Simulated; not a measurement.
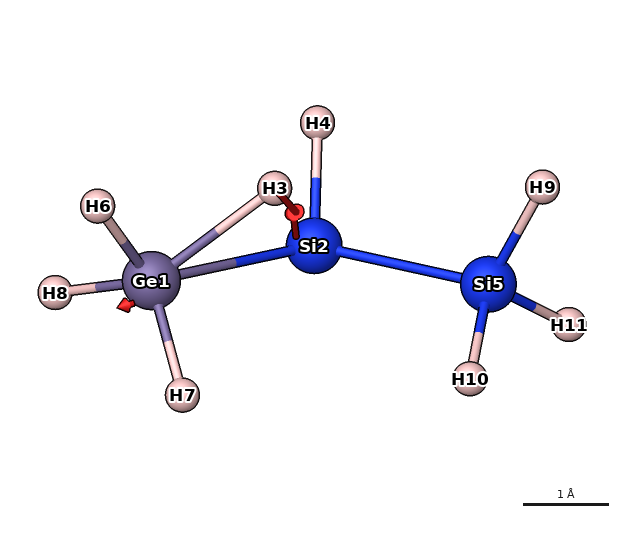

Arrows show the forces on the atoms, 0.5 Å of arrow for 1 eV/Å; forces under a tenth of the largest aren't drawn. Level of theory: PBE0-D4/def2-SVP.

On which atom is the force largest, and how large is it?

On H3: 1.87 eV/Å.

List the force components in the frame of the picture (x right, y up, z towards the viewer), in eV/Å.

```json
{"atom": "Ge1", "Fx": "−0.41", "Fy": "−0.12", "Fz": "0.23"}
{"atom": "Si2", "Fx": "−0.08", "Fy": "0.71", "Fz": "1.48"}
{"atom": "H3", "Fx": "0.50", "Fy": "−0.56", "Fz": "−1.71"}
{"atom": "H4", "Fx": "0.00", "Fy": "−0.01", "Fz": "−0.01"}
{"atom": "Si5", "Fx": "−0.01", "Fy": "−0.03", "Fz": "−0.01"}
{"atom": "H6", "Fx": "0.00", "Fy": "0.00", "Fz": "0.01"}
{"atom": "H7", "Fx": "0.01", "Fy": "−0.01", "Fz": "−0.01"}
{"atom": "H8", "Fx": "−0.01", "Fy": "0.00", "Fz": "−0.01"}
{"atom": "H9", "Fx": "0.00", "Fy": "0.02", "Fz": "0.00"}
{"atom": "H10", "Fx": "0.00", "Fy": "0.00", "Fz": "0.01"}
{"atom": "H11", "Fx": "0.00", "Fy": "0.00", "Fz": "0.00"}
```

The PBE0-D4/def2-SVP run behind this (11 atoms in its input) took 65 s (wall time) on 4 threads of Arm Neoverse V2. Launch command: `dft run in.yaml --threads 4 --pin off --events-out ev --progress --plain --max-ram 9574MiB`. The host was shared, so the time is rough. The program was a development build.
